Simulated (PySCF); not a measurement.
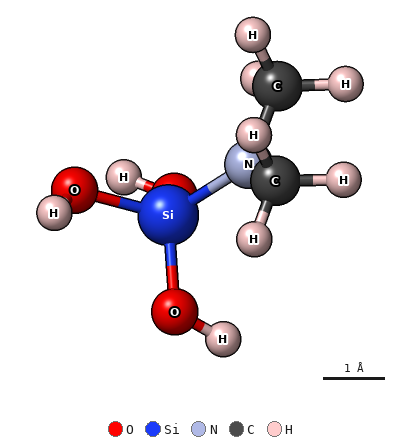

The input geometry (ball-and-stick view, seen at a tilt).

**Geometry relaxation of C2H9NO3Si**

System: C2H9NO3Si, SMILES CN(C)[Si](O)(O)O.
Method: PBE0-D3(BJ)/def2-SVP geometry optimisation, gas phase (PySCF 2.14.0).

The input
```
{"job": {"xc": "PBE0", "basis": "def2-SVP", "d3": "d3bj", "grid": 2, "kind": "geom", "shake": 0.01}, "charge": 0, "multiplicity": 1}
O      2.247178    -0.635615     0.472151
Si     0.711134    -0.951219    -0.059013
O      0.120328    -2.113526     0.910210
O      0.931491    -1.419391    -1.612171
N     -0.448833     0.313111    -0.022241
C     -1.207353     0.649501     1.169386
C     -0.442673     1.385573    -0.981214
H      2.850868    -0.186333    -0.139131
H      0.738211    -2.463892     1.586354
H      0.137735    -1.793067    -2.042408
H     -0.772380     1.487099     1.724454
H     -1.224590    -0.219243     1.833250
H     -2.255441     0.921829     0.882937
H     -1.497686     1.621120    -1.269895
H     -0.006708     2.291980    -0.575261
H      0.107267     1.100758    -1.855264
```

The first line tells a small driver script what to run in PySCF; the rest is the geometry in Å.

Hardware: 1 CPU thread, shared host.

Launched with:
```bash
OMP_NUM_THREADS=1 python <driver script> task.json out
```

Output
```
step   0  E = -650.83128408  max force = 0.027378
step   1  E = -650.83559453  max force = 0.006413
step   2  E = -650.83584128  max force = 0.000869
step   3  E = -650.83589317  max force = 0.001296
step   4  E = -650.83596421  max force = 0.001456
step   5  E = -650.83602584  max force = 0.000898
step   6  E = -650.83605691  max force = 0.000464
step   7  E = -650.83607325  max force = 0.000347
step   8  E = -650.83608832  max force = 0.000403
step   9  E = -650.83609810  max force = 0.000299
optimisation converged
```

Trajectory as extended XYZ (Å, eV, eV/Å), 10 frames, from step=0 to step=9
```
16
Properties=species:S:1:pos:R:3:forces:R:3 step=0 energy=-17710.02130
O     2.2472   -0.6356    0.4722    0.3641   0.3298  -0.0429
Si    0.7111   -0.9512   -0.0590    0.2106   0.7289  -0.0182
O     0.1203   -2.1135    0.9102    0.3056  -0.9666   1.4078
O     0.9315   -1.4194   -1.6122   -0.6624  -0.5255  -1.0799
N    -0.4488    0.3131   -0.0222   -0.0895   0.2601   0.3824
C    -1.2073    0.6495    1.1694   -0.2097  -0.4864  -0.6488
C    -0.4427    1.3856   -0.9812   -1.1865  -0.4128   0.4388
H     2.8509   -0.1863   -0.1391   -0.3463  -0.2712   0.2725
H     0.7382   -2.4639    1.5863   -0.5786   0.3157  -0.7663
H     0.1377   -1.7931   -2.0424    0.6484   0.3656   0.2902
H    -0.7724    1.4871    1.7245    0.1157   0.4024   0.1565
H    -1.2246   -0.2192    1.8333   -0.1659  -0.1221   0.1359
H    -2.2554    0.9218    0.8829    0.4002  -0.1286   0.2413
H    -1.4977    1.6211   -1.2699    0.4231   0.0323  -0.0818
H    -0.0067    2.2920   -0.5753    0.3106   0.7216   0.2347
H     0.1073    1.1008   -1.8553    0.4607  -0.2432  -0.9222
16
Properties=species:S:1:pos:R:3:forces:R:3 step=1 energy=-17710.13860
O     2.2997   -0.5992    0.5507   -0.0680  -0.0323   0.0545
Si    0.7840   -0.9314   -0.0317   -0.0203  -0.1201  -0.0303
O     0.1992   -2.1013    0.9826   -0.2064   0.1999  -0.2822
O     1.0341   -1.3766   -1.6171    0.2466   0.0609   0.3298
N    -0.4013    0.3030   -0.0098   -0.0670  -0.0381  -0.0675
C    -1.1820    0.5867    1.1669    0.1421   0.1037   0.1681
C    -0.4548    1.3251   -1.0218    0.2514   0.1107   0.0197
H     2.9166   -0.2012   -0.0650    0.0929   0.0358  -0.1077
H     0.8766   -2.6573    1.3646    0.2321  -0.1639   0.1467
H     0.2421   -1.6159   -2.0974   -0.2342  -0.0432  -0.1379
H    -0.7981    1.4682    1.7250   -0.0648  -0.0558  -0.0387
H    -1.1689   -0.2781    1.8438   -0.0128   0.0103  -0.0035
H    -2.2316    0.7999    0.9019   -0.0786  -0.0133  -0.0287
H    -1.4924    1.5287   -1.3330   -0.1327  -0.0059  -0.0374
H    -0.0273    2.2887   -0.6702   -0.0486  -0.0325  -0.0431
H     0.1109    1.0187   -1.9162   -0.0317  -0.0163   0.0584
16
Properties=species:S:1:pos:R:3:forces:R:3 step=2 energy=-17710.14531
O     2.3050   -0.6048    0.5494    0.0171   0.0397   0.0173
Si    0.7858   -0.9318   -0.0272   -0.0153  -0.0335   0.0129
O     0.1988   -2.1128    0.9686    0.0122  -0.0210  -0.0447
O     1.0423   -1.3709   -1.6087   -0.0203  -0.0242   0.0179
N    -0.4008    0.3045   -0.0026   -0.0168   0.0369   0.0324
C    -1.1855    0.5969    1.1725    0.0360   0.0035   0.0178
C    -0.4517    1.3230   -1.0197    0.0271   0.0221  -0.0209
H     2.9227   -0.2132   -0.0738   -0.0119  -0.0289  -0.0131
H     0.8813   -2.6689    1.3572   -0.0155   0.0373   0.0024
H     0.2459   -1.6002   -2.0974    0.0162   0.0212   0.0040
H    -0.8169    1.4867    1.7225   -0.0056  -0.0055  -0.0263
H    -1.1706   -0.2603    1.8586    0.0024  -0.0080   0.0008
H    -2.2383    0.7957    0.8986   -0.0070  -0.0196   0.0024
H    -1.4941    1.5142   -1.3382    0.0011  -0.0055  -0.0114
H    -0.0341    2.2932   -0.6800   -0.0167  -0.0167   0.0071
H     0.1171    1.0068   -1.9066   -0.0030   0.0024   0.0016
16
Properties=species:S:1:pos:R:3:forces:R:3 step=3 energy=-17710.14672
O     2.3022   -0.6046    0.5565    0.0156   0.0389   0.0223
Si    0.7840   -0.9295   -0.0244   -0.0061   0.0131  -0.0367
O     0.1869   -2.1092    0.9646    0.0420  -0.0666   0.0196
O     1.0486   -1.3730   -1.6020   -0.0486  -0.0289  -0.0542
N    -0.4008    0.3090   -0.0073    0.0413  -0.0012   0.0371
C    -1.1792    0.5932    1.1738   -0.0356   0.0211  -0.0312
C    -0.4535    1.3271   -1.0257   -0.0462  -0.0195   0.0171
H     2.9236   -0.2281   -0.0728   -0.0178  -0.0337  -0.0003
H     0.8675   -2.6590    1.3667   -0.0394   0.0437  -0.0095
H     0.2531   -1.5922   -2.0980    0.0474   0.0240   0.0221
H    -0.8178    1.4881    1.7180    0.0026   0.0185  -0.0030
H    -1.1487   -0.2637    1.8599    0.0052   0.0046  -0.0035
H    -2.2375    0.7766    0.9079    0.0045  -0.0104   0.0137
H    -1.4966    1.5107   -1.3494    0.0253  -0.0047  -0.0012
H    -0.0449    2.2996   -0.6846   -0.0007   0.0022   0.0122
H     0.1199    1.0131   -1.9099    0.0108  -0.0011  -0.0046
16
Properties=species:S:1:pos:R:3:forces:R:3 step=4 energy=-17710.14866
O     2.3031   -0.6067    0.5622   -0.0042   0.0292   0.0210
Si    0.7852   -0.9300   -0.0219   -0.0279   0.0334  -0.0230
O     0.1840   -2.1154    0.9559    0.0233  -0.0589   0.0581
O     1.0547   -1.3694   -1.5989   -0.0319  -0.0056  -0.0749
N    -0.3996    0.3090   -0.0026    0.0512   0.0117   0.0163
C    -1.1818    0.5994    1.1742   -0.0420  -0.0419  -0.0482
C    -0.4532    1.3227   -1.0252   -0.0693  -0.0414   0.0033
H     2.9268   -0.2535   -0.0782    0.0013  -0.0255   0.0006
H     0.8647   -2.6522    1.3739   -0.0239   0.0158   0.0004
H     0.2604   -1.5705   -2.1035    0.0326   0.0094   0.0135
H    -0.8349    1.5095    1.7007    0.0093   0.0283   0.0154
H    -1.1357   -0.2465    1.8730    0.0087   0.0096   0.0092
H    -2.2447    0.7577    0.9088    0.0149   0.0000   0.0075
H    -1.4947    1.4937   -1.3615    0.0257  -0.0003   0.0045
H    -0.0594    2.2993   -0.6815    0.0125   0.0253   0.0079
H     0.1321    1.0108   -1.9020    0.0197   0.0109  -0.0114
16
Properties=species:S:1:pos:R:3:forces:R:3 step=5 energy=-17710.15033
O     2.3017   -0.6080    0.5694   -0.0137   0.0174  -0.0012
Si    0.7851   -0.9305   -0.0199   -0.0266   0.0083  -0.0119
O     0.1814   -2.1184    0.9548   -0.0004  -0.0184   0.0411
O     1.0598   -1.3665   -1.5978    0.0025   0.0176  -0.0286
N    -0.3973    0.3102   -0.0014    0.0462   0.0181  -0.0028
C    -1.1842    0.6015    1.1715   -0.0314  -0.0432  -0.0273
C    -0.4538    1.3211   -1.0266   -0.0392  -0.0333   0.0025
H     2.9330   -0.2923   -0.0829    0.0158  -0.0160   0.0038
H     0.8608   -2.6379    1.3950   -0.0016  -0.0013   0.0019
H     0.2680   -1.5485   -2.1122    0.0004  -0.0053  -0.0009
H    -0.8557    1.5286    1.6806    0.0043   0.0115   0.0137
H    -1.1173   -0.2313    1.8844    0.0084   0.0097   0.0086
H    -2.2514    0.7305    0.9086    0.0063   0.0085  -0.0014
H    -1.4922    1.4765   -1.3781    0.0048   0.0013   0.0037
H    -0.0800    2.3037   -0.6768    0.0104   0.0161   0.0007
H     0.1490    1.0193   -1.8954    0.0140   0.0090  -0.0019
16
Properties=species:S:1:pos:R:3:forces:R:3 step=6 energy=-17710.15118
O     2.3027   -0.6085    0.5713   -0.0133   0.0118  -0.0183
Si    0.7855   -0.9299   -0.0186   -0.0076  -0.0141   0.0014
O     0.1820   -2.1159    0.9605   -0.0149   0.0124   0.0079
O     1.0612   -1.3643   -1.5975    0.0148   0.0179   0.0073
N    -0.3939    0.3125   -0.0008    0.0239   0.0187   0.0033
C    -1.1889    0.6006    1.1672   -0.0152  -0.0224  -0.0017
C    -0.4534    1.3217   -1.0270   -0.0026  -0.0077  -0.0020
H     2.9430   -0.3288   -0.0888    0.0129  -0.0112   0.0062
H     0.8611   -2.6225    1.4153    0.0122  -0.0080   0.0009
H     0.2704   -1.5358   -2.1166   -0.0109  -0.0096  -0.0037
H    -0.8758    1.5382    1.6680   -0.0004  -0.0030   0.0040
H    -1.1088   -0.2230    1.8892    0.0025   0.0036   0.0017
H    -2.2576    0.7103    0.9024    0.0004   0.0069  -0.0055
H    -1.4892    1.4641   -1.3906   -0.0054   0.0006   0.0002
H    -0.0962    2.3091   -0.6719    0.0014   0.0014  -0.0037
H     0.1649    1.0304   -1.8887    0.0022   0.0026   0.0022
16
Properties=species:S:1:pos:R:3:forces:R:3 step=7 energy=-17710.15162
O     2.3059   -0.6077    0.5688   -0.0092   0.0115  -0.0170
Si    0.7868   -0.9280   -0.0170    0.0058  -0.0159   0.0079
O     0.1843   -2.1099    0.9686   -0.0155   0.0178  -0.0083
O     1.0603   -1.3642   -1.5961    0.0126   0.0087   0.0155
N    -0.3904    0.3159    0.0004    0.0085   0.0153   0.0117
C    -1.1949    0.5987    1.1631   -0.0037  -0.0040   0.0083
C    -0.4515    1.3239   -1.0265    0.0151   0.0074  -0.0034
H     2.9531   -0.3559   -0.0958    0.0059  -0.0083   0.0030
H     0.8647   -2.6100    1.4287    0.0113  -0.0071  -0.0021
H     0.2690   -1.5339   -2.1150   -0.0092  -0.0083  -0.0020
H    -0.8925    1.5400    1.6639   -0.0020  -0.0077  -0.0024
H    -1.1111   -0.2218    1.8881   -0.0021  -0.0019  -0.0035
H    -2.2629    0.6995    0.8921   -0.0026   0.0027  -0.0045
H    -1.4856    1.4574   -1.3982   -0.0068  -0.0005  -0.0022
H    -0.1056    2.3146   -0.6686   -0.0034  -0.0065  -0.0031
H     0.1771    1.0394   -1.8832   -0.0047  -0.0031   0.0021
16
Properties=species:S:1:pos:R:3:forces:R:3 step=8 energy=-17710.15203
O     2.3118   -0.6039    0.5629   -0.0024   0.0135  -0.0045
Si    0.7895   -0.9240   -0.0139    0.0135  -0.0083   0.0090
O     0.1883   -2.0996    0.9805   -0.0077   0.0113  -0.0148
O     1.0582   -1.3661   -1.5923    0.0042  -0.0040   0.0107
N    -0.3854    0.3215    0.0032   -0.0046   0.0069   0.0166
C    -1.2045    0.5960    1.1577    0.0049   0.0097   0.0102
C    -0.4470    1.3278   -1.0252    0.0207   0.0158  -0.0039
H     2.9656   -0.3857   -0.1069   -0.0024  -0.0057  -0.0034
H     0.8713   -2.5957    1.4414    0.0032  -0.0045  -0.0043
H     0.2653   -1.5393   -2.1078   -0.0020  -0.0044   0.0013
H    -0.9138    1.5384    1.6635   -0.0018  -0.0066  -0.0056
H    -1.1221   -0.2246    1.8825   -0.0053  -0.0056  -0.0056
H    -2.2700    0.6909    0.8749   -0.0037  -0.0017  -0.0017
H    -1.4792    1.4518   -1.4058   -0.0037  -0.0013  -0.0030
H    -0.1129    2.3218   -0.6654   -0.0048  -0.0088  -0.0009
H     0.1919    1.0488   -1.8760   -0.0079  -0.0065   0.0000
16
Properties=species:S:1:pos:R:3:forces:R:3 step=9 energy=-17710.15230
O     2.3171   -0.5969    0.5573    0.0036   0.0154   0.0077
Si    0.7923   -0.9196   -0.0103    0.0089   0.0007   0.0059
O     0.1922   -2.0903    0.9907    0.0024   0.0021  -0.0104
O     1.0568   -1.3697   -1.5871   -0.0023  -0.0100   0.0010
N    -0.3815    0.3267    0.0063   -0.0105  -0.0013   0.0119
C    -1.2137    0.5943    1.1530    0.0068   0.0107   0.0037
C    -0.4416    1.3312   -1.0239    0.0137   0.0120  -0.0011
H     2.9738   -0.4054   -0.1178   -0.0059  -0.0047  -0.0075
H     0.8773   -2.5865    1.4489   -0.0051  -0.0021  -0.0042
H     0.2624   -1.5498   -2.0981    0.0037  -0.0008   0.0029
H    -0.9317    1.5356    1.6654   -0.0008  -0.0028  -0.0041
H    -1.1365   -0.2289    1.8754   -0.0045  -0.0045  -0.0040
H    -2.2764    0.6872    0.8586   -0.0020  -0.0029   0.0008
H    -1.4722    1.4491   -1.4114    0.0003  -0.0009  -0.0015
H    -0.1151    2.3273   -0.6635   -0.0024  -0.0054   0.0004
H     0.2037    1.0538   -1.8702   -0.0057  -0.0055  -0.0016
```

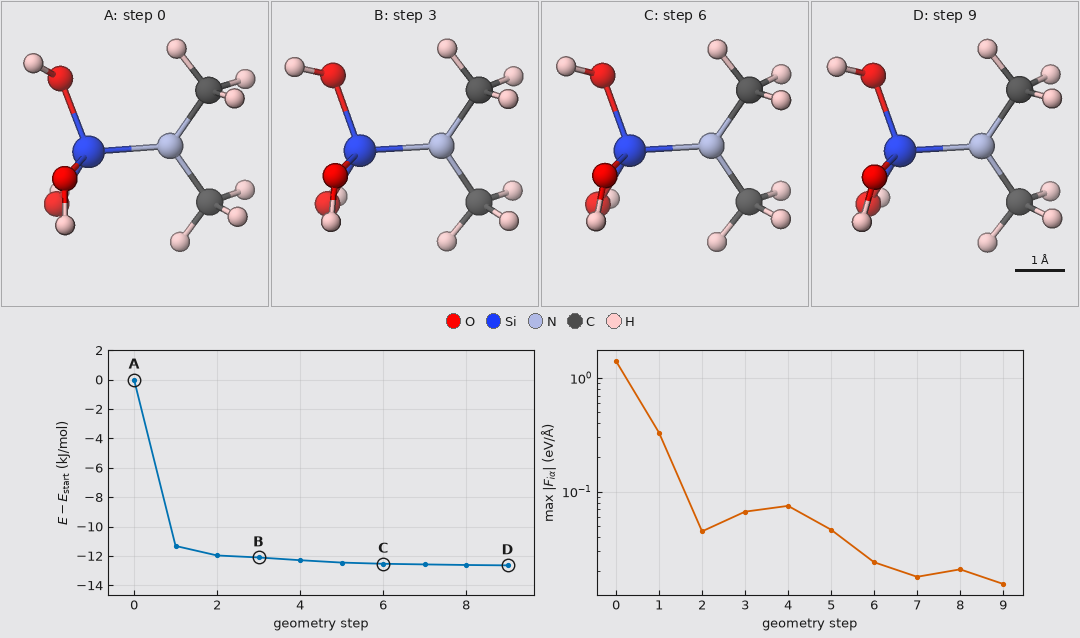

Frames of the relaxation (ball-and-stick view, seen at a tilt) above the curves, on which the letters mark them (steps are counted from 0).

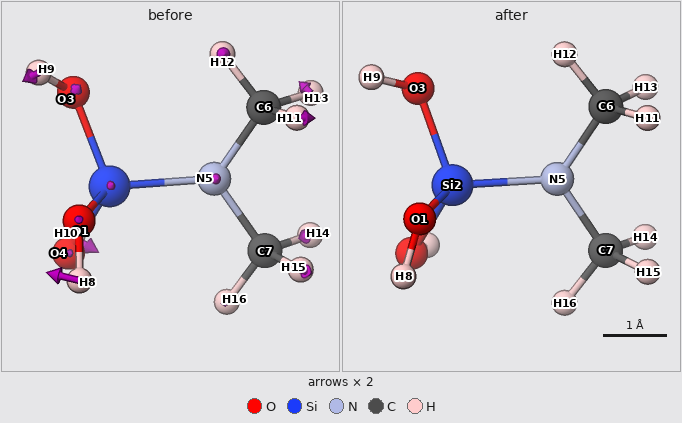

Before (left) and after (right) the relaxation, at one scale (ball-and-stick view, seen at a tilt). The pink arrows give the displacements, magnified 2 times. The energy falls by 12.6 kJ/mol in 9 geometry steps. The largest force component goes from 1.4 to 0.015 eV/Å. The atom that moves furthest after the best rigid fit is H8 (0.29 Å). By element the largest moves are H 0.29 Å, O 0.11 Å, N 0.08 Å, Si 0.06 Å, C 0.04 Å. Among the contacts that change: C7–H16 1.071 → 1.100 Å, Si2–O3 1.625 → 1.653 Å, Si2–O4 1.637 → 1.661 Å, C7–H15 1.085 → 1.108 Å. Among the angles that change: Si2–O3–H9 116.0° → 113.3°, C6–N5–C7 112.1° → 114.5°, Si2–O1–H8 117.6° → 115.2°. (Atoms are counted from 1 in the order of the input.)

Key numbers

- outcome: converged
- total energy: −650.836098 hartree
- dipole moment: 1.08 D
- point group: C1
- wall time: 2.1 min
- peak memory: 0.77 GiB

Hardware used: one thread of Intel Xeon Platinum 8488C. The machine was shared with other jobs.
